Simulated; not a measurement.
# Work function of Cu(100)-p(2x2)-Au, bridge site

A slab of Cu(100)-p(2x2)-Au, bridge site between vacuum on both sides (PBE, 12 × 12 k-points in the plane). The curve is the electrostatic potential energy of an electron, averaged over planes parallel to the surface; zero is the Fermi level.

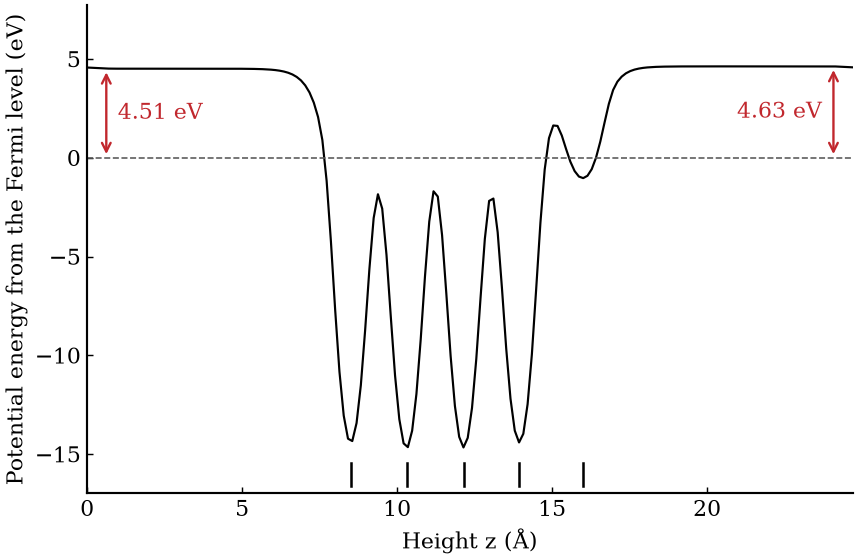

Away from the slab the potential is flat, and its height above the Fermi level is the work function: 4.63 eV on the upper face and 4.51 eV on the lower one. The difference of 0.12 eV is the step that the slab's dipole makes between its two sides. The ticks at the foot mark the five atomic layers, 7.5 Å from the first to the last. Near the atoms the curve depends on how their cores are smoothed; only its flat parts count here. With so few layers the work function can still change by about a tenth of an eV as the slab grows.

Unless a measurement is named, the values are calculated.

Run time: 3.6 min on 4 threads of Intel Xeon Platinum 8488C (Sapphire Rapids), shared host (SCF and DOS, PBE, Cu16Au, 17 atoms, k-mesh 12×12×1, cutoff 420 eV).
